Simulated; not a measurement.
A ladder of methods for BH4O− (SMILES [BH3-]O)

The species is BH4O− (6 atoms), meant as a singlet with charge -1. SMILES: `[BH3-]O`. The coordinates come from a GFN2-xTB relaxation.

```jsonl
{"atom": "B", "x (Å)": "-0.0747", "y (Å)": "-0.1737", "z (Å)": "-0.3164"}
{"atom": "O", "x (Å)": "-0.0135", "y (Å)": "1.0162", "z (Å)": "0.6040"}
{"atom": "H", "x (Å)": "1.0627", "y (Å)": "-0.6505", "z (Å)": "-0.4997"}
{"atom": "H", "x (Å)": "-0.5423", "y (Å)": "0.1952", "z (Å)": "-1.3793"}
{"atom": "H", "x (Å)": "-0.7890", "y (Å)": "-1.0725", "z (Å)": "0.1690"}
{"atom": "H", "x (Å)": "0.3568", "y (Å)": "0.6853", "z (Å)": "1.4224"}
```

Each level gives the energy change with the B1–H3 bond stretched from 1.247 to 3.117 Å (eV). The values are calculated.

```tsv
level	kind	program	value (eV)	less FCI/STO-3G	CPU time (all runs)
SVWN5/STO-3G (restricted)	LDA	unnamed code	5.55	-0.23	0.93 s
r2SCAN0/STO-3G (restricted)	hybrid meta-GGA	unnamed code	6.30	+0.52	3 s
wB97M-V/STO-3G (restricted)	range-separated hybrid	unnamed code	6.42	+0.64	22 s
B2PLYP/STO-3G (restricted)	double hybrid	unnamed code	5.93	+0.15	1.8 s
MP2/STO-3G (restricted)	perturbation theory	unnamed code	6.63	+0.85	0.12 s
CCSD(T)/STO-3G (restricted)	coupled cluster or CI	unnamed code	5.44	-0.34	0.17 s
CCSDT/STO-3G (restricted)	coupled cluster or CI	unnamed code	5.77	-0.01	0.33 s
CCSDTQ/STO-3G (restricted)	coupled cluster or CI	unnamed code	5.78	0.00	5.7 s
FCI/STO-3G	exact in the basis	unnamed code	5.78	0.00	4.4 s
```

FCI/STO-3G is exact within its basis and frozen core, so for wave-function methods in that basis the difference is their error; functionals converge differently with the basis, so for them it is only a difference. Sets without diffuse functions describe the anion poorly. The first shape isn't each level's own minimum. The values span 5.44 to 6.63 eV. All rows use very small basis sets, so even the best lies far from the true value. Times are those of the runs behind each value, whatever else they computed, on shared processors: orders of magnitude only.

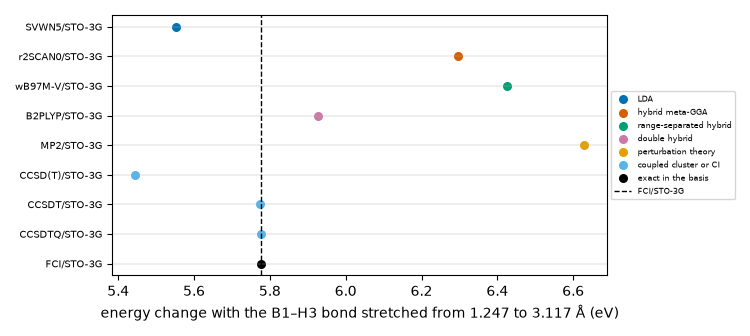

The values of the table, level by level.

Hardware for the timed runs behind this: one thread of Arm Neoverse V2. The hosts were shared, and the program was a development build.
